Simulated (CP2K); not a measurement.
# CH2FP (SMILES [H]/P=C/F): GFN2-xTB

Aim: the vertical ionisation energy of CH2FP at GFN2-xTB, from 2 runs. 

The results are computed with CP2K 2026.2.

2 further runs of the same task are left out: 2 set aside as unsound or not needed.

### Step 1. Starting point

The species is CH2FP (5 atoms), meant as a singlet with charge 0. As SMILES, `[H]/P=C/F`. The coordinates come from a GFN2-xTB relaxation.

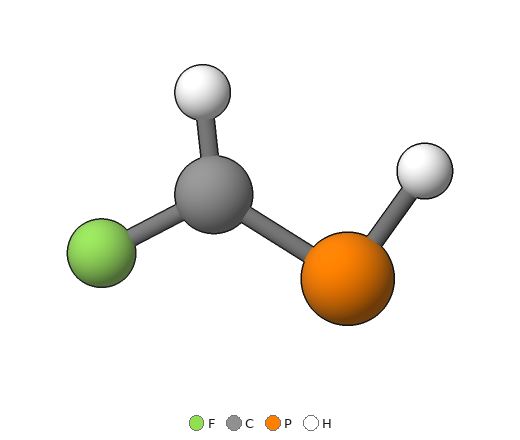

The structure, seen from a chosen angle (fluorine green, carbon grey, phosphorus orange, hydrogen white).

### Step 2. Energy and gradient at GFN2-xTB

The input, mol.inp:

```
&GLOBAL
  PROJECT_NAME mol
  RUN_TYPE ENERGY_FORCE
  PRINT_LEVEL MEDIUM
&END GLOBAL

&FORCE_EVAL
  METHOD QS
  &DFT
    CHARGE 0
    MULTIPLICITY 1
    # Quickstep
    &QS
      METHOD XTB
      EPS_DEFAULT 1.0E-10
      &XTB
        GFN_TYPE TBLITE
        &TBLITE
          METHOD GFN2
        &END TBLITE
        CHECK_ATOMIC_CHARGES F
      &END XTB
    &END QS
    &POISSON
      PERIODIC NONE
      POISSON_SOLVER ANALYTIC
    &END POISSON
    &SCF
      SCF_GUESS ATOMIC
      EPS_SCF 1.0E-06
      MAX_SCF 150
      ADDED_MOS 4
      &DIAGONALIZATION
        ALGORITHM STANDARD
      &END DIAGONALIZATION
      &MIXING
        METHOD DIRECT_P_MIXING
        ALPHA 0.4
      &END MIXING
      &SMEAR ON
        METHOD FERMI_DIRAC
        ELECTRONIC_TEMPERATURE [K] 300
      &END SMEAR
    &END SCF
    &PRINT
      &MOMENTS
        PERIODIC F
        REFERENCE COM
        MAX_MOMENT 1
      &END MOMENTS
      &MO ON
        ENERGIES T
        OCCUPATION_NUMBERS T
        NDIGITS 6
        &EACH
          QS_SCF 0
        &END EACH
        ADD_LAST NUMERIC
      &END MO
      &HIRSHFELD OFF
      &END HIRSHFELD
    &END PRINT
  &END DFT
  &SUBSYS
    &CELL
      ABC [angstrom] 18.3 19.1 17.3
      PERIODIC NONE
    &END CELL
    &COORD
      F      8.692465     8.013815     9.286115
      C      8.869685     9.190965     8.670685
      P     10.308785    10.026785     8.826105
      H      7.991215     9.471665     8.104245
      H      9.891375    11.086185     8.013885
    &END COORD
  &END SUBSYS
  &PRINT
    &FORCES ON
    &END FORCES
  &END PRINT
&END FORCE_EVAL
```

On the command line:

```sh
OMP_NUM_THREADS=1 cp2k.psmp -i mol.inp > mol.out 2>&1
```

The program printed:

```text
CP2K| version string:                                       CP2K version 2026.2
[...]
 GLOBAL| Method name                                                        CP2K
[...]
 GLOBAL| Run type                                                   ENERGY_FORCE
[...]
                             - Atoms:                                          5
[...]
                             - Spherical basis functions:                     19
[...]
 Number of electrons:                                                         18
[...]
  *** SCF run converged in    13 steps ***
[...]
  Fermi energy:                                                -0.32428446342279
[...]
 TB_DIPOLE| Moment [Debye]          0.14946653       1.67217674      -0.92111943
 TB_DIPOLE| Derivative [a.u.]       0.00000000       0.00000000       0.00000000
[...]
 ENERGY| Total FORCE_EVAL ( QS ) energy [hartree]            -10.355040526916818
 FORCES| Atomic forces [hartree/bohr]
 FORCES|   Atom     x               y               z               |f|
 FORCES|      1 -2.74352939E-05  2.74914459E-05 -3.59456145E-05   5.29203378E-05
 FORCES|      2  2.00336766E-04 -4.23759064E-05 -5.53224718E-05   2.12111086E-04
 FORCES|      3 -1.72858532E-04 -1.73788241E-04  1.59204173E-04   2.92281360E-04
 FORCES|      4 -5.70756789E-05 -2.21501623E-05  1.13121779E-04   1.28626590E-04
 FORCES|      5  5.70327391E-05  2.10822864E-04 -1.81057866E-04   2.83691671E-04
 FORCES| Sum     1.01467771E-16 -1.07579961E-16  1.27529281E-16
 FORCES| Total atomic force                                       1.95276404E-16
[...]
```

Run time: 1 s. Hardware: 1 thread of Intel Xeon Platinum 8375C at 2.90GHz (Ice Lake), shared host; peak memory 0.19 GiB.

### Step 3. The doublet cation

The input, molecule.inp:

```
&GLOBAL
    PROJECT molecule
    RUN_TYPE ENERGY_FORCE
    PRINT_LEVEL MEDIUM
&END
&FORCE_EVAL
    METHOD Quickstep
    &DFT
        CHARGE 1
        MULTIPLICITY 2
        UKS T
        &QS
            METHOD XTB
            EPS_DEFAULT 1.0E-10
            &XTB
                GFN_TYPE TBLITE
                &TBLITE
                    METHOD GFN2
                &END
                CHECK_ATOMIC_CHARGES F
            &END
        &END
        &POISSON
            PERIODIC NONE
            POISSON_SOLVER ANALYTIC
        &END
        ! SCF settings
        &SCF
            SCF_GUESS ATOMIC
            EPS_SCF 1.0E-06
            MAX_SCF 150
            ADDED_MOS 4
            &DIAGONALIZATION
                ALGORITHM STANDARD
            &END
            &MIXING
                METHOD DIRECT_P_MIXING
                ALPHA 0.4
            &END
            &SMEAR ON
                METHOD FERMI_DIRAC
                ELECTRONIC_TEMPERATURE [K] 300
            &END
        &END
        ! extra output
        &PRINT
            &MOMENTS
                PERIODIC F
                REFERENCE COM
                MAX_MOMENT 1
            &END
            &MO ON
                ENERGIES T
                OCCUPATION_NUMBERS T
                NDIGITS 6
                &EACH
                    QS_SCF 0
                &END
                ADD_LAST NUMERIC
            &END
            &HIRSHFELD OFF
            &END
        &END
    &END
    ! structure
    &SUBSYS
        ! box in angstrom
        &CELL
            ABC [angstrom] 18.3 19.1 17.3
            PERIODIC NONE
        &END
        &COORD
            F      8.692465     8.013815     9.286115
            C      8.869685     9.190965     8.670685
            P     10.308785    10.026785     8.826105
            H      7.991215     9.471665     8.104245
            H      9.891375    11.086185     8.013885
        &END
    &END
    &PRINT
        &FORCES ON
        &END
    &END
&END
```

On the command line:

```sh
OMP_NUM_THREADS=1 cp2k.psmp molecule.inp > molecule.out
```

The program printed:

```text
CP2K| version string:                                       CP2K version 2026.2
[...]
 GLOBAL| Method name                                                        CP2K
[...]
 GLOBAL| Run type                                                   ENERGY_FORCE
[...]
                             - Atoms:                                          5
[...]
                             - Spherical basis functions:                     19
[...]
 Number of electrons:                                                          9
[...]
  *** SCF run converged in    17 steps ***
[...]
  Fermi energy:                                                -0.66550513424323
[...]
 TB_DIPOLE| Moment [Debye]          0.82463336       3.64274036      -1.78198821
 TB_DIPOLE| Derivative [a.u.]       0.00000000       0.00000000       0.00000000
[...]
 ENERGY| Total FORCE_EVAL ( QS ) energy [hartree]             -9.821631055021385
 FORCES| Atomic forces [hartree/bohr]
 FORCES|   Atom     x               y               z               |f|
 FORCES|      1  5.34539734E-03  2.83749090E-02 -1.41327207E-02   3.21472010E-02
 FORCES|      2 -5.11744605E-02 -5.61084732E-02  1.01433276E-02   7.66150982E-02
 FORCES|      3  5.41335965E-02  2.45792954E-02  9.53335429E-03   6.02118998E-02
 FORCES|      4 -8.09246780E-03 -1.42829675E-03 -3.08737305E-03   8.77837907E-03
 FORCES|      5 -2.12065518E-04  4.58256553E-03 -2.45658813E-03   5.20381628E-03
 FORCES| Sum    -1.68051337E-18 -3.98986399E-17 -2.81892565E-17
 FORCES| Total atomic force                                       4.88810779E-17
[...]
```

Run time: 1.1 s. Hardware: 1 thread of Intel Xeon Platinum 8375C at 2.90GHz (Ice Lake), shared host; peak memory 0.19 GiB.

### Step 4. Summary of results

At GFN2-xTB:

```
                                                quantity         value
                             singlet CH2FP: total energy  -10.35504 Eh
singlet CH2FP: dipole moment (from atomic charges alone)        1.91 D
                              singlet CH2FP: HOMO energy     -11.05 eV
                              singlet CH2FP: LUMO energy      -7.93 eV
                            singlet CH2FP: HOMO–LUMO gap       3.12 eV
                 singlet CH2FP: largest force on an atom    0.015 eV/Å
                            doublet cation: total energy   -9.82163 Eh
      doublet cation: HOMO energy (highest over α and β)     -18.18 eV
       doublet cation: LUMO energy (lowest over α and β)     -18.03 eV
                doublet cation: largest force on an atom    3.940 eV/Å
      vertical ionisation energy (to the doublet cation)     14.515 eV
```

**Reading.** Removing an electron at fixed nuclei costs 14.51 eV (335 kcal/mol). No empirical shift is applied, and without it xTB methods put this difference several eV too high. The dipole (singlet CH2FP) comes from point charges on the atoms alone, without atomic dipoles, so it is partial.
